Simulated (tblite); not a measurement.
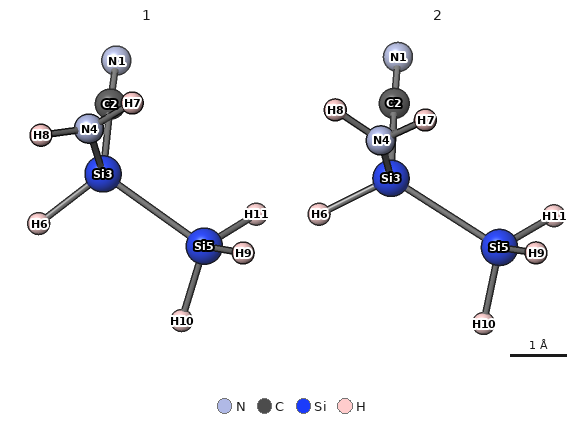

Two geometries of CH6N2Si2, drawn at one scale. One is the start of a relaxation, the other its converged end. The picture is a ball-and-stick view, seen from a free direction.

Theory: tblite, GFN2-xTB geometry optimisation, gas phase. 

Which geometry has the lower energy?

Structure 2 is the relaxed one. The atom that moves furthest after the best rigid fit is H8 (0.52 Å). By element the largest moves are H 0.52 Å, N 0.22 Å, C 0.13 Å, Si 0.10 Å. Among the contacts that change: Si3–Si5 2.233 → 2.308 Å, C2–Si3 1.827 → 1.882 Å, Si5–H10 1.491 → 1.465 Å, N4–H7 1.028 → 1.007 Å. Among the angles between lasting bonds that change: Si5–Si3–H6 106.1° → 119.8°, C2–Si3–H6 109.8° → 102.1°, H7–N4–H8 116.2° → 109.8°. The energy falls by 0.262 eV in 69 geometry steps. The run took 0.35 s on 1 thread of Arm Neoverse V1 (shared host).
